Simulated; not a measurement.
# Br on Au(111): the work function

The potential energy of an electron, averaged over planes parallel to the surface, for a clean slab of Au(111) and one with Br on its upper face (PBE). Zero is each slab's Fermi level.

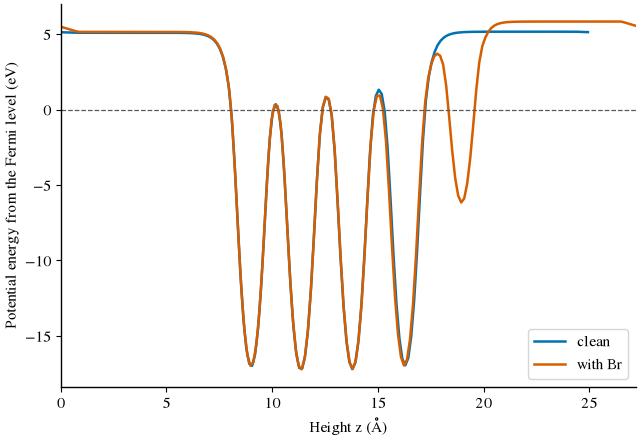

There is one Br atom to 14.4 Å² of surface. Br raises the work function of the covered face from 5.16 to 5.83 eV; the bare lower face of the same slab stays at 5.15 eV. A rise means that the layer carries a dipole with its negative end outwards, of 0.05 e Å for each adsorbate. The slopes at the cell's edges are the counter-step of the dipole correction.

Unless a measurement is named, the values are calculated.

Run times and hardware (PBE, cutoff 420 eV), all on 4 threads of Arm Neoverse V1, shared host:

| run | formula | atoms | k-mesh | wall time |
| --- | --- | --- | --- | --- |
| relaxation of atoms | Au | 4 | 12×12×1 | 15 s |
| relaxation of atoms and DOS | Au8Br | 18 | 6×6×1 | 16 min |
